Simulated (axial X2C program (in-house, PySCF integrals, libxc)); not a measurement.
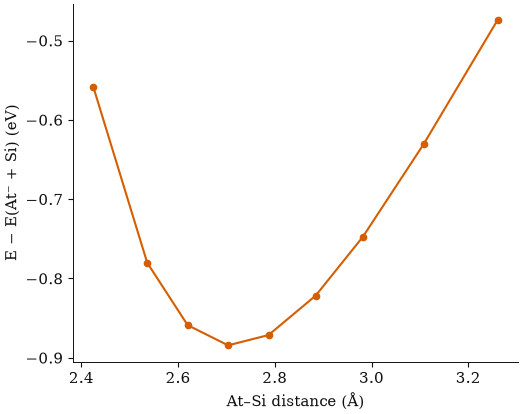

**Figure 1.** Energy at 9 bond lengths, for one set of occupations held fixed; the line joins the points. A polynomial of degree 6 through 9 points gives rₑ = 2.713 Å, ωₑ = 241.5 cm⁻¹, ωₑxₑ = 1.1 cm⁻¹ and Bₑ = 0.09280 cm⁻¹. The minimum lies 0.88 eV below At⁻ + Si, each computed as one determinant at the same level.

## Relativistic diatomic calculation for AtSi⁻

System: AtSi⁻, single determinant with M_S = 0 and |Λ| = 0 (not the lowest found).
Method: PBE0, spin-free X2C-1e, At dyall-acv3z, Si dyall-av3z (cores contracted) (axial X2C program (in-house, PySCF integrals, libxc)).

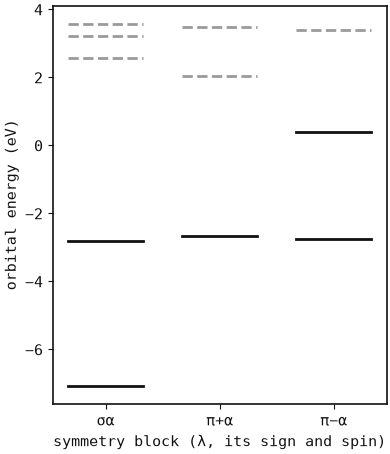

**Figure 2.** Orbital energies near the frontier at 2.79 Å, filled (solid) and empty (dashed); a label such as π−α means λ = −1 and α spin, and the β levels equal the α ones. The highest filled orbital (π−α; 81 % Si p, 9 % At d) lies at 0.39 eV, the lowest empty one (π+α; 82 % Si p, 9 % At d) at 2.05 eV. A filled level above zero is held only by the finite basis .

These pictures come from the run below.

Input:
```
{"zs": [85, 14], "q": -1, "bas": ["dyall-acv3z", "dyall-av3z"], "levels": ["PBE0", "HF", "TPSSh"], "cc": true, "r0": 2.63, "thr": -1.0, "nmax": 90, "npts": 10, "nst": 2, "ntry": 6}
```

The line is the task of a batch: nuclear charges, charge, bases, the levels to run, a first guess of the distance and further settings. This report covers PBE0 without spin-orbit coupling. The log is that of the reference distance 2.787 Å, started from orbitals converged before.

Launched within a batch (the task file carries these settings):
```bash
python <driver script> task.json out
```

The program's output:
```
spin-free X2C-1e  PBE0
basis functions 226  fitting functions 1249  grid points 5083
iter        total energy     max residual
   1     -23163.677279248     6.63e-06
   2     -23163.677279249     7.57e-06
converged
one-electron -32092.96781203  Coulomb 9145.26636728  exact exchange -108.80597761  xc functional -333.11922215  nuclear repulsion 225.94936527
```

The points of the curve:

| R (Å) | E (hartree) | dipole (D; origin at the first atom, positive when the second is positive) | highest filled (eV) | lowest empty (eV) |
| --- | --- | --- | --- | --- |
| 2.425 | −23163.665782 | −8.62 | 0.83 | 2.38 |
| 2.536 | −23163.673932 | −8.41 | 0.70 | 2.28 |
| 2.620 | −23163.676821 | −8.24 | 0.59 | 2.20 |
| 2.703 | −23163.677756 | −8.06 | 0.49 | 2.13 |
| 2.787 | −23163.677279 | −7.87 | 0.39 | 2.05 |
| 2.885 | −23163.675452 | −7.65 | 0.27 | 1.95 |
| 2.982 | −23163.672725 | −7.43 | 0.16 | 1.86 |
| 3.107 | −23163.668439 | −7.15 | 0.01 | 1.74 |
| 3.261 | −23163.662674 | −6.81 | −0.17 | 1.59 |

Results in brief:

| quantity | value |
| --- | --- |
| outcome | converged; a filled level lies above zero |
| bond length rₑ | 2.713 Å |
| ωₑ | 241.5 cm⁻¹ |
| energy at the minimum | −23163.67777 hartree |
| depth below the fragments | 0.88 eV |
| largest ⟨S²⟩ along the curve | 1.00 |
| hardware | 1 CPU thread, shared host |
| wall time | 3.9 s |

Remarks:

The highest filled level (PBE0, up to 0.83 eV) lies above zero. That is common for anions, where the functional's self-interaction leaves the outer electrons unbound; only the finite basis holds them, so such levels depend on it. ⟨S²⟩ reaches 1.00 where a pure state of this multiplicity has 0.00, so the determinant is spin-contaminated. To bear in mind: 9 of the 10 points asked for were kept.
